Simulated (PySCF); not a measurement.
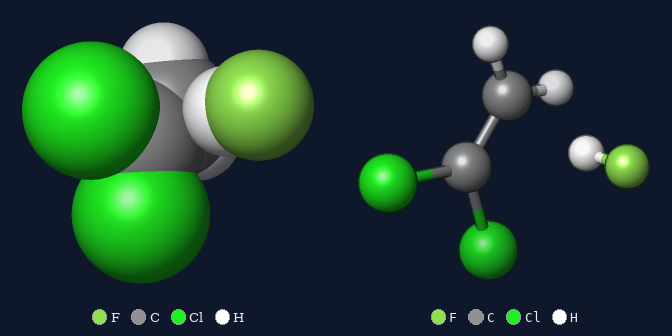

Both panels show the same species.

The geometry was computed by an optimisation with PBE0-D4/def2-TZVP. No frequency run is at hand to confirm it as a minimum.

### Which formula does it have?

C2H3Cl2F, 8 atoms: 2 carbon, 3 hydrogen, 2 chlorine and 1 fluorine. Judged by distances it falls into 2 fragments: HF, C2H2Cl2.

### Which point group does it belong to?

Cs.

Run time: the PBE0-D4/def2-TZVP run behind this (8 atoms in its input) needed 8.4 min of wall time on 4 threads of Intel Xeon at 2.5 GHz. The host was shared with other jobs.
